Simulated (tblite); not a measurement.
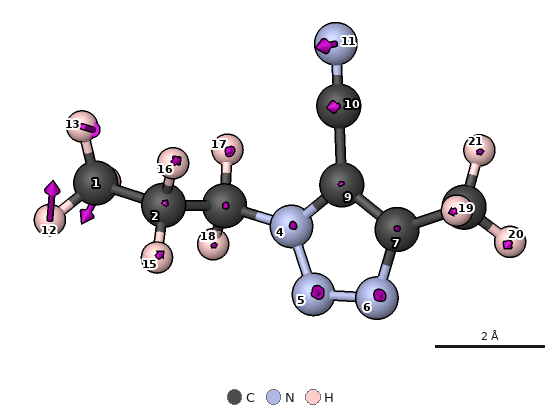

This is a relaxation of C7H10N4. The starting structure is drawn; purple arrows show the displacements, at their true length. The two geometries are superimposed by the best rigid fit.

The picture is a ball-and-stick view, seen at a tilt.

Level of theory: GFN2-xTB geometry optimisation, gas phase (tblite). 

Q: What did the optimiser do to the structure, and how much energy did it gain?

A: The largest move after the best rigid fit is that of an H atom, 1.02 Å. Largest moves by element: H 1.02 Å, N 0.54 Å, C 0.31 Å. Among the contacts that change: C–C 1.459 → 1.394 Å, N–N 1.334 → 1.283 Å, C–C 1.485 → 1.531 Å, C–H 1.136 → 1.093 Å. Among the angles between lasting bonds that change: C–C–C 125.9° → 131.5°, N–C–C 108.9° → 104.1°, C–C–H 106.4° → 110.0°. Among other motions, torsion angles change about C–C by about 50°. After 140 geometry steps the energy has fallen by 13.7 kcal/mol.
